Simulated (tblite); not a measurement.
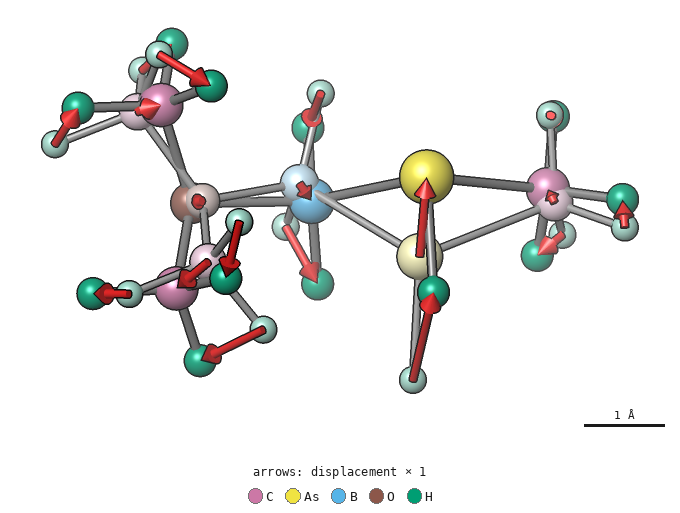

A relaxation of C3H12AsBO. The starting structure is drawn faded, the final one solid; red arrows show the displacements, at their true length. The two geometries are superimposed by the best rigid fit.

The picture is a ball-and-stick view, seen at a tilt.

All numbers below come from GFN2-xTB geometry optimisation, gas phase in tblite. 

Atoms of which element are displaced furthest, and by how much?

Hydrogen: up to 1.51 Å, against 1.07 Å for arsenic.

What happened in the run?

The largest move after the best rigid fit is that of an H atom, 1.51 Å. By element the largest moves are H 1.51 Å, As 1.07 Å, C 0.66 Å, B 0.28 Å, O 0.23 Å. Near-neighbour distances that change, for instance: As–H 2.264 → 3.699 Å, As–C 2.803 → 3.451 Å, B–O 1.442 → 1.652 Å, C–O 1.369 → 1.415 Å. Bond angles that change, for instance: C–As–H 110.2° → 94.3°, B–As–H 111.0° → 96.8°, O–B–H 114.6° → 103.1°. Among other motions, groups turn about B–O by about 65°. After 170 geometry steps the energy has fallen by 132.4 kJ/mol. Cost: 1.6 s on 1 thread of Arm Neoverse N1, with other jobs on the host.
